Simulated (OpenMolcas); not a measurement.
# CH2NOP (SMILES O=C=NP) at FNO-MP2/6-31G(d) (Cholesky decomposition, Cartesian functions, virtual fraction 0.5)

What is the energy change on altering one bond length of CH2NOP at FNO-MP2/6-31G* (Cholesky decomposition, Cartesian functions, virtual fraction 0.5)? 

The results are computed with OpenMolcas 26.06.

9 further runs of the same task are left out: 1 that didn't finish, 8 set aside as unsound or not needed.

## Step 1: The molecule

CH2NOP has 6 atoms, charge 0, and is taken as a singlet. As SMILES, `O=C=NP`. The coordinates come from a PBE0-D4/def2-TZVP relaxation. This is one conformer, not always the lowest.

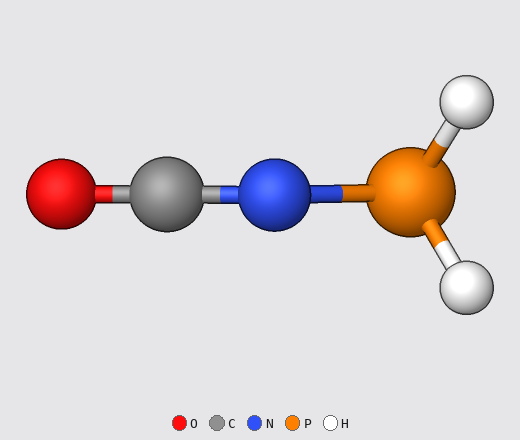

The structure, seen from a chosen angle (oxygen red, carbon grey, nitrogen blue, phosphorus orange, hydrogen white).

## Step 2: A single-point energy at FNO-MP2/6-31G(d) (Cholesky decomposition, Cartesian functions, virtual fraction 0.5)

Input file run.input:

```
* CH2NOP FNO-MP2
>>> EXPORT MOLCAS_PRINT=2

&GATEWAY
 BasisSet
 O.6-31G*....
 O1 1.232700 -2.074000 1.254800 angstrom
 End of Basis
 BasisSet
 C.6-31G*....
 C2 0.766600 -1.160300 0.703100 angstrom
 End of Basis
 BasisSet
 N.6-31G*....
 N3 0.376900 -0.185900 0.124400 angstrom
 End of Basis
 BasisSet
 P.6-31G*....
 P4 -1.036600 0.580400 -0.432400 angstrom
 End of Basis
 BasisSet
 H.6-31G*....
 H5 -0.568100 0.890800 -1.738100 angstrom
 H6 -0.729500 1.884900 0.042000 angstrom
 End of Basis

&SEWARD
 High

&SCF
 PrOrbitals=1

&MBPT2
 FNOMP2=0.5
 DoMP2
 Frozen=8
```

The run is started by

```
$ export MOLCAS_MEM=1860
$ pymolcas run.input > run.log
```

Standard output:

```text
--- Start Module: gateway ---
[...]
--- Stop Module: gateway /rc=_RC_ALL_IS_WELL_ ---
[...]
      Basis functions           68
[...]
--- Start Module: scf ---
[...]
       Convergence after  13 Iterations
[...]
::    Total SCF energy                               -509.0652155472
[...]
      Total spin, S                                     0.0000000000
[...]
      Total electronic charge=   38.000000
      Total            charge=   -0.000000
[...]
      Dipole Moment (debye):
      Origin of the operator (angstrom)=    0.0104   -0.3857    0.2020
                   X= -1.2774E+00               Y=  1.7775E+00               Z= -1.1090E+00           Total=  2.4538E+00
      Quadrupole Moment (debye*angstrom):
[...]
--- Stop Module: scf /rc=_RC_ALL_IS_WELL_ ---
[...]
--- Start Module: mbpt2 ---
[...]
WARNING!
Default frozen orbitals as non valence orbitals is overwritten by user input.
Default values:   8
[...]
       Reference weight ( Cref**2 )         =        0.85708
::    Total MBPT2 energy                             -509.5349009880
[...]
--- Stop Module: mbpt2 /rc=_RC_ALL_IS_WELL_ ---
[...]
```

Run time: 4.8 s. Hardware: 1 thread of Arm Neoverse V1, shared host.

## Step 3: The distorted shape at the same level

Input file run.inp:

```
* CH2NOP FNO-MP2
>>> EXPORT MOLCAS_PRINT=2
&GATEWAY
BasisSet
O.6-31G*....
O1 1.115571 -2.151603 1.581236 angstrom
End of Basis
BasisSet
C.6-31G*....
C2 0.649471 -1.237903 1.029536 angstrom
End of Basis
BasisSet
N.6-31G*....
N3 0.259771 -0.263503 0.450836 angstrom
End of Basis
BasisSet
P.6-31G*....
P4 -1.153729 0.502797 -0.105964 angstrom
End of Basis
BasisSet
H.6-31G*....
H5 -0.568100 0.890800 -1.738100 angstrom
H6 -0.846629 1.807297 0.368436 angstrom
End of Basis
&SEWARD
High
&SCF
PrOrbitals=1
&MBPT2
FNOMP2=0.5
DoMP2
Frozen=8
```

The run is started by

```
$ export MOLCAS_MEM=1860
$ pymolcas run.inp > run.log
```

Standard output:

```text
--- Start Module: gateway ---
[...]
--- Stop Module: gateway /rc=_RC_ALL_IS_WELL_ ---
[...]
      Basis functions           68
[...]
--- Start Module: scf ---
[...]
       Convergence after  13 Iterations
[...]
::    Total SCF energy                               -509.0296211991
[...]
      Total spin, S                                     0.0000000000
[...]
      Total electronic charge=   38.000000
      Total            charge=   -0.000000
[...]
      Dipole Moment (debye):
      Origin of the operator (angstrom)=   -0.1052   -0.4623    0.5240
                   X= -1.3777E+00               Y=  1.5982E+00               Z= -4.2685E-01           Total=  2.1528E+00
      Quadrupole Moment (debye*angstrom):
[...]
--- Stop Module: scf /rc=_RC_ALL_IS_WELL_ ---
[...]
--- Start Module: mbpt2 ---
[...]
WARNING!
Default frozen orbitals as non valence orbitals is overwritten by user input.
Default values:   8
[...]
       Reference weight ( Cref**2 )         =        0.85215
::    Total MBPT2 energy                             -509.5054239796
[...]
--- Stop Module: mbpt2 /rc=_RC_ALL_IS_WELL_ ---
[...]
```

Wall time 4.8 s (1 thread of Arm Neoverse V1, shared host).

## Step 4: What came out

Level: FNO-MP2/6-31G* (Cholesky decomposition, Cartesian functions, virtual fraction 0.5), 8 core orbitals frozen.

```
                                                         quantity          value
                                        first shape: total energy  -509.53490 Eh
                  first shape: dipole moment (mean-field density)         2.45 D
                 first shape: HOMO energy (Hartree–Fock orbitals)      -10.24 eV
                 first shape: LUMO energy (Hartree–Fock orbitals)        3.42 eV
               first shape: HOMO–LUMO gap (Hartree–Fock orbitals)       13.66 eV
         first shape: correlation energy (8 core orbitals frozen)     -469.7 mEh
                                    distorted shape: total energy  -509.50542 Eh
              distorted shape: dipole moment (mean-field density)         2.15 D
             distorted shape: HOMO energy (Hartree–Fock orbitals)      -10.24 eV
             distorted shape: LUMO energy (Hartree–Fock orbitals)        2.65 eV
           distorted shape: HOMO–LUMO gap (Hartree–Fock orbitals)       12.89 eV
     distorted shape: correlation energy (8 core orbitals frozen)     -475.8 mEh
energy change with the P4–H5 bond stretched from 1.422 to 1.777 Å       0.802 eV
```

With the P4–H5 bond stretched from 1.422 to 1.777 Å the energy rises by 0.80 eV (77.4 kJ/mol). The first shape isn't relaxed at this level, so the change isn't measured from a minimum. Mulliken charges (first shape) of the mean-field density run from -0.71 on N3 to +0.80 on C2. Mulliken charges (distorted shape) of the mean-field density run from -0.71 on N3 to +0.81 on C2.
